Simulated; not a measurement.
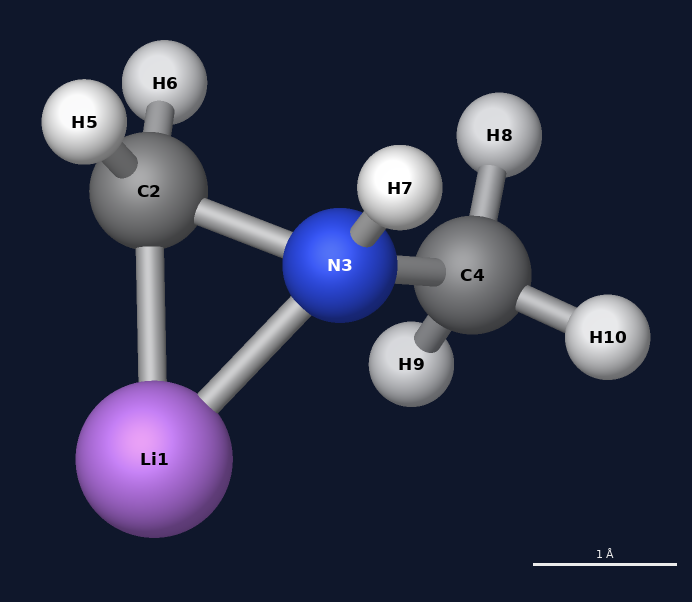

Orthographic view with a scale bar. The geometry was computed by an optimisation with PBE0-D4/def2-TZVP. No frequency run is at hand to confirm it as a minimum.

Give an XYZ file in the frame of the picture: x to the right, y up, z towards the viewer, origin at the mean of the atomic positions.

```xyz
10
C2H6LiN
Li  -1.22  -1.53   0.44
C   -1.26   0.36   0.17
N    0.08  -0.16   0.60
C    1.01  -0.23  -0.51
H   -1.71   0.84   1.04
H   -1.15   1.12  -0.61
H    0.50   0.38   1.34
H    1.20   0.75  -0.97
H    0.59  -0.86  -1.30
H    1.96  -0.67  -0.20
```

A run of the PBE0-D4/def2-TZVP relaxation behind this (10 atoms in its input) took 32 s on 2 threads of Arm Neoverse V1. The host was shared with other jobs. The program was a development build.
